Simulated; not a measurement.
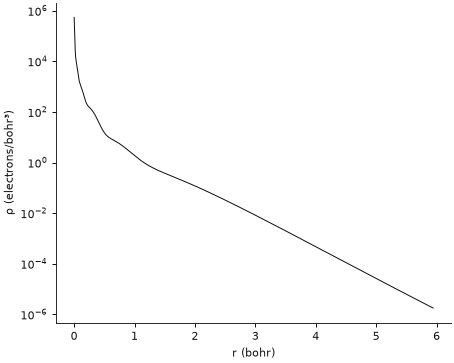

System: the Pu²⁺ ion, configuration [Rn] 5f6. Theory: non-relativistic Kohn-Sham, LDA (Slater exchange, Perdew-Wang correlation), spin-unpolarised, spherical densities, point nucleus (computed with the in-house radial solver).

```
Z 94
configuration [Rn] 5f6
relativity non-relativistic
functional lda,pw
spin unpolarised
nucleus point
```

The plot shows the electron density ρ(r) on a logarithmic scale.

Read the plot.

Answer. The density falls from 540000 electrons/bohr³ at the inner end (r = 0.00053 bohr) to 0.001 at r = 3.74 bohr, a common measure of the size of an atom or ion. At the nucleus d ln ρ/dr is −190 per bohr, near the cusp value −2Z = −188. The steps in the slope mark the shells; the radial density has its minima at 0.020, 0.082, 0.21 and 0.60 bohr.

The run behind this took 0.15 s (wall time) on one thread (processor not recorded).
